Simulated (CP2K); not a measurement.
# Inner-shell spectrum of isobutane, part 2 of 2

Where do the core excitations of isobutane lie (C K edge), and which settings decide that?

CP2K 2026.2; core excitations of isobutane by linear-response TDDFT with core-valence separation.

So far. Step 2 (Relaxing the start structure): The optimisation converged. Bond lengths (Å): C1–C2 1.532, C2–C3 1.532, C2–C4 1.533, C–H 1.100 to 1.104. Step 4 (GW2X correction, C K edge): Against PBEh(45%) in aug-cc-pVDZ, the leading lines move by +6.27 eV (C1, to 289.71) and +5.84 eV (C2, to 289.80).

## Step 5: Another functional, C K edge

Level of this step: core excitations by linear-response TDDFT with core-valence separation, all-electron GAPW, PBE0 (CP2K).

Changed: functional from PBEh(45%) to PBE0.

Input file run.inp:

```
&GLOBAL
  PROJECT mol
  RUN_TYPE ENERGY
  PRINT_LEVEL LOW
  PREFERRED_DIAG_LIBRARY SCALAPACK
&END GLOBAL
&FORCE_EVAL
  &DFT
    BASIS_SET_FILE_NAME EMSL_BASIS_SETS
    POTENTIAL_FILE_NAME POTENTIAL
    AUTO_BASIS RI_XAS MEDIUM
    CHARGE 0
    &MGRID
      CUTOFF 300
      REL_CUTOFF 50
      NGRIDS 5
    &END MGRID
    &QS
      METHOD GAPW
    &END QS
    &POISSON
      PERIODIC NONE
      PSOLVER WAVELET
    &END POISSON
    &SCF
      SCF_GUESS ATOMIC
      EPS_SCF 1.0E-07
      MAX_SCF 60
    &END SCF
    &XC
      &XC_FUNCTIONAL
        &HYB_GGA_XC_PBEH
        &END HYB_GGA_XC_PBEH
      &END XC_FUNCTIONAL
      &HF
        FRACTION 0.25
        &MEMORY
          MAX_MEMORY 6000
        &END MEMORY
      &END HF
    &END XC
    &XAS_TDP
      &DONOR_STATES
        DEFINE_EXCITED BY_INDEX
        ATOM_LIST 1 2
        STATE_TYPES 1s 1s
        N_SEARCH 4
        LOCALIZE
      &END DONOR_STATES
      TAMM_DANCOFF T
      N_EXCITED 30
      GRID C 150 200
      &KERNEL
        RI_REGION 3
        &XC_FUNCTIONAL
          &HYB_GGA_XC_PBEH
          &END HYB_GGA_XC_PBEH
        &END XC_FUNCTIONAL
        &EXACT_EXCHANGE
          FRACTION 0.25
        &END EXACT_EXCHANGE
      &END KERNEL
    &END XAS_TDP
    &LOCALIZE
    &END LOCALIZE
  &END DFT
  &SUBSYS
    &CELL
      ABC 13 13 13
      PERIODIC NONE
    &END CELL
    &TOPOLOGY
      &CENTER_COORDINATES
      &END CENTER_COORDINATES
    &END TOPOLOGY
    &COORD
      C    -0.035165    1.375671   -0.487376
      C     0.028962    0.119305    0.387347
      C     1.269896   -0.716932    0.057819
      C    -1.248539   -0.715395    0.246202
      H     0.865892    1.994517   -0.368635
      H    -0.115285    1.103526   -1.552005
      H    -0.908055    1.995379   -0.235941
      H     0.108000    0.442786    1.439716
      H     2.192720   -0.132659    0.185425
      H     1.237412   -1.064483   -0.987152
      H     1.338893   -1.605047    0.702373
      H    -1.221234   -1.603395    0.894080
      H    -2.141326   -0.130192    0.509996
      H    -1.372170   -1.063080   -0.791846
    &END COORD
    &KIND C
      BASIS_SET aug-cc-pVDZ
      POTENTIAL ALL
    &END KIND
    &KIND H
      BASIS_SET aug-cc-pVDZ
      POTENTIAL ALL
    &END KIND
  &END SUBSYS
&END FORCE_EVAL
```

Started as:

```
$ OMP_NUM_THREADS=2 cp2k.psmp -i run.inp -o run.out
```

Numbers of over 12 decimals in the logs are rounded to 6 here.

The log of the run:

```text
 [... SCF ...]
 Total energy:                                              -158.266415
 [...]
  # Start of calculations for donor state of type 1s for atom   1 of kind C
    The following localized MO(s) have been associated with the donor state(s)
    based on the overlap with the components of a minimal STO basis:
                                             Spin   MO index     overlap(sum)
                                                1          2          0.98858
[...]
Mulliken population analysis retricted to the associated MO(s) yields:
                                                  Spin  MO index     charge
                                                     1         1      0.986
    Calculations done:
    First singlet XAS excitation energy (eV):                277.352605
  !===========================================================================!
  !     End of TDDFPT driven X-rays absorption spectroscopy calculations      !
  !===========================================================================!
 ENERGY| Total FORCE_EVAL ( QS ) energy [hartree]           -158.266415
```

Wall time 72 s (2 threads of Arm Neoverse V1, shared host); peak memory 1.9 GiB.

Against PBEh(45%) in aug-cc-pVDZ, the leading lines move by -6.55 eV (C1, to 276.89) and -6.61 eV (C2, to 277.35); the strength of C1's goes from 0.0064 to 0.0028. The next line of C1 over the strength cut lies 0.64 eV higher, against 0.71.

## Step 6: Another basis, C K edge

Changed: basis from aug-cc-pVDZ to pc-1.

Input file run.inp:

```
&GLOBAL
  PROJECT mol
  RUN_TYPE ENERGY
  PRINT_LEVEL LOW
  PREFERRED_DIAG_LIBRARY SCALAPACK
&END GLOBAL
&FORCE_EVAL
  &DFT
    BASIS_SET_FILE_NAME EMSL_BASIS_SETS
    POTENTIAL_FILE_NAME POTENTIAL
    AUTO_BASIS RI_XAS MEDIUM
    CHARGE 0
    &MGRID
      CUTOFF 300
      REL_CUTOFF 50
      NGRIDS 5
    &END MGRID
    &QS
      METHOD GAPW
    &END QS
    &POISSON
      PERIODIC NONE
      PSOLVER WAVELET
    &END POISSON
    &SCF
      SCF_GUESS ATOMIC
      EPS_SCF 1.0E-07
      MAX_SCF 60
    &END SCF
    &XC
      &XC_FUNCTIONAL
        &HYB_GGA_XC_PBEH
          _BETA 0.45
        &END HYB_GGA_XC_PBEH
      &END XC_FUNCTIONAL
      &HF
        FRACTION 0.45
        &MEMORY
          MAX_MEMORY 6000
        &END MEMORY
      &END HF
    &END XC
    &XAS_TDP
      &DONOR_STATES
        DEFINE_EXCITED BY_INDEX
        ATOM_LIST 1 2
        STATE_TYPES 1s 1s
        N_SEARCH 4
        LOCALIZE
      &END DONOR_STATES
      TAMM_DANCOFF T
      N_EXCITED 30
      GRID C 150 200
      &KERNEL
        RI_REGION 3
        &XC_FUNCTIONAL
          &HYB_GGA_XC_PBEH
            _BETA 0.45
          &END HYB_GGA_XC_PBEH
        &END XC_FUNCTIONAL
        &EXACT_EXCHANGE
          FRACTION 0.45
        &END EXACT_EXCHANGE
      &END KERNEL
    &END XAS_TDP
    &LOCALIZE
    &END LOCALIZE
  &END DFT
  &SUBSYS
    &CELL
      ABC 13 13 13
      PERIODIC NONE
    &END CELL
    &TOPOLOGY
      &CENTER_COORDINATES
      &END CENTER_COORDINATES
    &END TOPOLOGY
    &COORD
      C    -0.035165    1.375671   -0.487376
      C     0.028962    0.119305    0.387347
      C     1.269896   -0.716932    0.057819
      C    -1.248539   -0.715395    0.246202
      H     0.865892    1.994517   -0.368635
      H    -0.115285    1.103526   -1.552005
      H    -0.908055    1.995379   -0.235941
      H     0.108000    0.442786    1.439716
      H     2.192720   -0.132659    0.185425
      H     1.237412   -1.064483   -0.987152
      H     1.338893   -1.605047    0.702373
      H    -1.221234   -1.603395    0.894080
      H    -2.141326   -0.130192    0.509996
      H    -1.372170   -1.063080   -0.791846
    &END COORD
    &KIND C
      BASIS_SET pc-1
      POTENTIAL ALL
    &END KIND
    &KIND H
      BASIS_SET pc-1
      POTENTIAL ALL
    &END KIND
  &END SUBSYS
&END FORCE_EVAL
```

The log of the run:

```text
 [... SCF ...]
 Total energy:                                              -158.252006
 [...]
  # Start of calculations for donor state of type 1s for atom   1 of kind C
    The following localized MO(s) have been associated with the donor state(s)
    based on the overlap with the components of a minimal STO basis:
                                             Spin   MO index     overlap(sum)
                                                1          2          0.99873
[...]
Mulliken population analysis retricted to the associated MO(s) yields:
                                                  Spin  MO index     charge
                                                     1         1      0.998
    Calculations done:
    First singlet XAS excitation energy (eV):                284.351566
  !===========================================================================!
  !     End of TDDFPT driven X-rays absorption spectroscopy calculations      !
  !===========================================================================!
 ENERGY| Total FORCE_EVAL ( QS ) energy [hartree]           -158.252006
```

Run time: 39 s. Hardware: 2 threads; peak memory 1.2 GiB; 62 s of CPU time.

Against PBEh(45%) in aug-cc-pVDZ, the leading line moves by +0.39 eV, to 284.35 eV; the strength of C2's goes from 0.0121 to 0.0218. For C1 the rule picks another line of the list in the two runs, so no shift is given. The next line of C2 over the strength cut lies 1.33 eV higher, against 0.85.

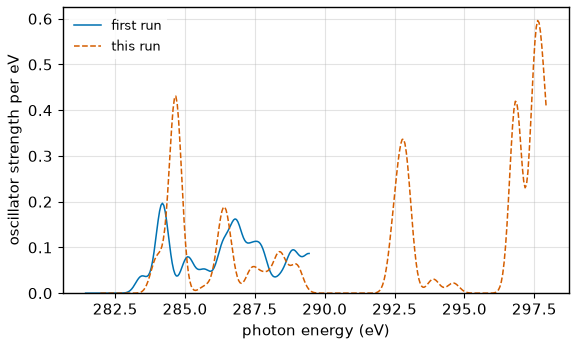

This run beside the first.

## Step 7: Scalar relativity, C K edge

Changed: relativity from none to ZORA.

Input file run.inp:

```
&GLOBAL
  PROJECT mol
  RUN_TYPE ENERGY
  PRINT_LEVEL LOW
  PREFERRED_DIAG_LIBRARY SCALAPACK
&END GLOBAL
&FORCE_EVAL
  &DFT
    BASIS_SET_FILE_NAME EMSL_BASIS_SETS
    POTENTIAL_FILE_NAME POTENTIAL
    AUTO_BASIS RI_XAS MEDIUM
    CHARGE 0
    &MGRID
      CUTOFF 300
      REL_CUTOFF 50
      NGRIDS 5
    &END MGRID
    &QS
      METHOD GAPW
    &END QS
    &POISSON
      PERIODIC NONE
      PSOLVER WAVELET
    &END POISSON
    &SCF
      SCF_GUESS ATOMIC
      EPS_SCF 1.0E-07
      MAX_SCF 60
    &END SCF
    &RELATIVISTIC
      METHOD ZORA
      ZORA_TYPE MP
      TRANSFORMATION ATOM
    &END RELATIVISTIC
    &XC
      &XC_FUNCTIONAL
        &HYB_GGA_XC_PBEH
          _BETA 0.45
        &END HYB_GGA_XC_PBEH
      &END XC_FUNCTIONAL
      &HF
        FRACTION 0.45
        &MEMORY
          MAX_MEMORY 6000
        &END MEMORY
      &END HF
    &END XC
    &XAS_TDP
      &DONOR_STATES
        DEFINE_EXCITED BY_INDEX
        ATOM_LIST 1 2
        STATE_TYPES 1s 1s
        N_SEARCH 4
        LOCALIZE
      &END DONOR_STATES
      TAMM_DANCOFF T
      N_EXCITED 30
      GRID C 150 200
      &KERNEL
        RI_REGION 3
        &XC_FUNCTIONAL
          &HYB_GGA_XC_PBEH
            _BETA 0.45
          &END HYB_GGA_XC_PBEH
        &END XC_FUNCTIONAL
        &EXACT_EXCHANGE
          FRACTION 0.45
        &END EXACT_EXCHANGE
      &END KERNEL
    &END XAS_TDP
    &LOCALIZE
    &END LOCALIZE
  &END DFT
  &SUBSYS
    &CELL
      ABC 13 13 13
      PERIODIC NONE
    &END CELL
    &TOPOLOGY
      &CENTER_COORDINATES
      &END CENTER_COORDINATES
    &END TOPOLOGY
    &COORD
      C    -0.035165    1.375671   -0.487376
      C     0.028962    0.119305    0.387347
      C     1.269896   -0.716932    0.057819
      C    -1.248539   -0.715395    0.246202
      H     0.865892    1.994517   -0.368635
      H    -0.115285    1.103526   -1.552005
      H    -0.908055    1.995379   -0.235941
      H     0.108000    0.442786    1.439716
      H     2.192720   -0.132659    0.185425
      H     1.237412   -1.064483   -0.987152
      H     1.338893   -1.605047    0.702373
      H    -1.221234   -1.603395    0.894080
      H    -2.141326   -0.130192    0.509996
      H    -1.372170   -1.063080   -0.791846
    &END COORD
    &KIND C
      BASIS_SET aug-cc-pVDZ
      POTENTIAL ALL
    &END KIND
    &KIND H
      BASIS_SET aug-cc-pVDZ
      POTENTIAL ALL
    &END KIND
  &END SUBSYS
&END FORCE_EVAL
```

The log of the run:

```text
 [... SCF ...]
 Total energy:                                              -158.384046
 [...]
  # Start of calculations for donor state of type 1s for atom   1 of kind C
    The following localized MO(s) have been associated with the donor state(s)
    based on the overlap with the components of a minimal STO basis:
                                             Spin   MO index     overlap(sum)
                                                1          2          0.98489
[...]
Mulliken population analysis retricted to the associated MO(s) yields:
                                                  Spin  MO index     charge
                                                     1         1      0.983
    Calculations done:
    First singlet XAS excitation energy (eV):                284.259920
  !===========================================================================!
  !     End of TDDFPT driven X-rays absorption spectroscopy calculations      !
  !===========================================================================!
 ENERGY| Total FORCE_EVAL ( QS ) energy [hartree]           -158.384046
```

Elapsed: 75 s, on 2 threads; peak memory 1.9 GiB; 2.2 min of CPU time.

Against PBEh(45%) in aug-cc-pVDZ, the leading lines move by +0.30 eV (C1, to 283.74) and +0.30 eV (C2, to 284.26).

## Step 8: A changed run, C K edge

In this try the input is made faulty on purpose, to show what that does.

Input file run.inp:

```
&GLOBAL
  PROJECT mol
  RUN_TYPE ENERGY
  PRINT_LEVEL LOW
  PREFERRED_DIAG_LIBRARY SCALAPACK
&END GLOBAL
&FORCE_EVAL
  &DFT
    BASIS_SET_FILE_NAME EMSL_BASIS_SETS
    POTENTIAL_FILE_NAME POTENTIAL
    AUTO_BASIS RI_XAS MEDIUM
    CHARGE 0
    &MGRID
      CUTOFF 300
      REL_CUTOFF 50
      NGRIDS 5
    &END MGRID
    &QS
      METHOD GAPW
    &END QS
    &POISSON
      PERIODIC NONE
      PSOLVER WAVELET
    &END POISSON
    &SCF
      SCF_GUESS RESTART
      EPS_SCF 1.0E-07
      MAX_SCF 60
    &END SCF
    &XC
      &XC_FUNCTIONAL
        &HYB_GGA_XC_PBEH
          _BETA 0.45
        &END HYB_GGA_XC_PBEH
      &END XC_FUNCTIONAL
      &HF
        FRACTION 0.45
        &MEMORY
          MAX_MEMORY 6000
        &END MEMORY
      &END HF
    &END XC
    &XAS_TDP
      &DONOR_STATES
        DEFINE_EXCITED BY_INDEX
        ATOM_LIST 1 2
        STATE_TYPES 1s 1s
        N_SEARCH 4
      &END DONOR_STATES
      TAMM_DANCOFF T
      N_EXCITED 30
      GRID C 150 200
      &KERNEL
        RI_REGION 3
        &XC_FUNCTIONAL
          &HYB_GGA_XC_PBEH
            _BETA 0.45
          &END HYB_GGA_XC_PBEH
        &END XC_FUNCTIONAL
        &EXACT_EXCHANGE
          FRACTION 0.45
        &END EXACT_EXCHANGE
      &END KERNEL
    &END XAS_TDP
  &END DFT
  &SUBSYS
    &CELL
      ABC 13 13 13
      PERIODIC NONE
    &END CELL
    &TOPOLOGY
      &CENTER_COORDINATES
      &END CENTER_COORDINATES
    &END TOPOLOGY
    &COORD
      C    -0.035165    1.375671   -0.487376
      C     0.028962    0.119305    0.387347
      C     1.269896   -0.716932    0.057819
      C    -1.248539   -0.715395    0.246202
      H     0.865892    1.994517   -0.368635
      H    -0.115285    1.103526   -1.552005
      H    -0.908055    1.995379   -0.235941
      H     0.108000    0.442786    1.439716
      H     2.192720   -0.132659    0.185425
      H     1.237412   -1.064483   -0.987152
      H     1.338893   -1.605047    0.702373
      H    -1.221234   -1.603395    0.894080
      H    -2.141326   -0.130192    0.509996
      H    -1.372170   -1.063080   -0.791846
    &END COORD
    &KIND C
      BASIS_SET aug-cc-pVDZ
      POTENTIAL ALL
    &END KIND
    &KIND H
      BASIS_SET aug-cc-pVDZ
      POTENTIAL ALL
    &END KIND
  &END SUBSYS
&END FORCE_EVAL
```

The log of the run:

```text
 [... SCF ...]
 Total energy:                                              -158.300337
 [...]
  # Start of calculations for donor state of type 1s for atom   1 of kind C
    The following canonical MO(s) have been associated with the donor state(s)
    based on the overlap with the components of a minimal STO basis:
                                             Spin   MO index     overlap(sum)
                                                1          2          0.79106
[...]
Mulliken population analysis retricted to the associated MO(s) yields:
                                                  Spin  MO index     charge
                                                     1         1      0.988
    Calculations done:
    First singlet XAS excitation energy (eV):                283.965620
  !===========================================================================!
  !     End of TDDFPT driven X-rays absorption spectroscopy calculations      !
  !===========================================================================!
 ENERGY| Total FORCE_EVAL ( QS ) energy [hartree]           -158.300337
```

Wall time 26 s (2 threads); peak memory 1.8 GiB.

The input has a fault: the core orbitals of equivalent atoms are not localised. Against PBEh(45%) in aug-cc-pVDZ, the leading lines move by +0.95 eV (C1, to 284.39) and +0.01 eV (C2, to 283.97); the strength of C1's goes from 0.0064 to 0.0018, so the two may not be the same state. The next line of C1 over the strength cut lies 1.40 eV higher, against 0.71.

The donor orbital has only 63 % of its charge on the excited atom.

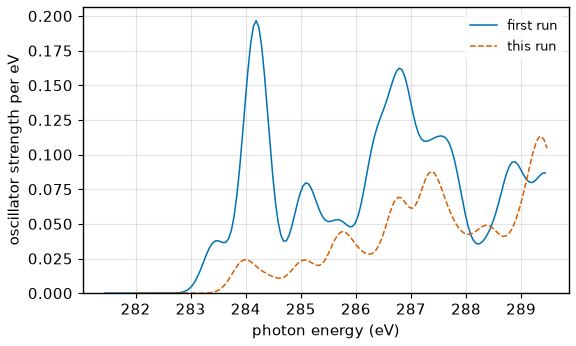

This run beside the first.

## Step 9: The C K edge level by level

```csv
level,exact exchange (%),C1 (eV),C2 (eV)
PBE0,25,276.89,277.35
PBEh(45%),45,283.44,283.96
PBEh(45%) + GW2X,45,289.71,289.80
```

Leading lines.

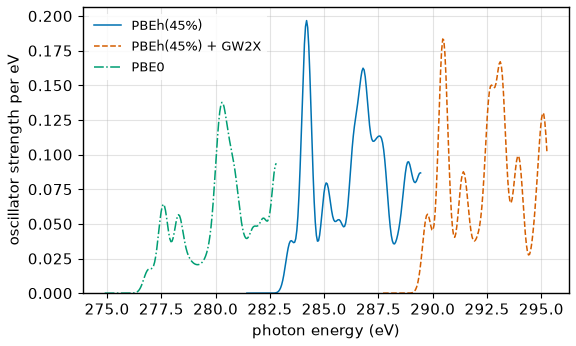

The spectrum at each level.

## Step 10: Results

- C 1s ionisation energy, PBEh(45%) + GW2X: C1 291.65 and C2 291.70 eV
- C K edge, leading lines, PBEh(45%) + GW2X: C1 289.71 eV and C2 289.80 eV

In words: ZORA raises the C K line by 0.30 eV in this basis. At the C K edge the leading line of C1 moves from 276.9 eV (PBE0) to 283.4 eV (PBEh(45%)); with GW2X it lies at 289.7 eV (PBEh(45%)). At PBEh(45%) + GW2X the leading lines run from C1 (bonded to C and 3 H) to C2 (bonded to 3 C and H) over 0.09 eV. Lines are vertical, at one geometry, with no vibrational structure. GW2X ionisation energies and lines can be off by 1 to 2 eV either way, and a good line position may hide errors that cancel. These values hold no scalar relativity, about 0.1 eV for C 1s. Rydberg lines, and the discretised continuum above threshold, depend on the basis and the box.

[Banner, clock and machine lines of the logs are left out without a mark of their own.]

[Logs are printed without paths, hosts, clocks, repeated set-up lines and the standing remarks that a program may print on its own settings, such as how far it seeks lower states.]

[Hosts, paths, dates, database ids (printed as entryN), source tags and the programs' standing remarks are cut or masked in the printed files.]
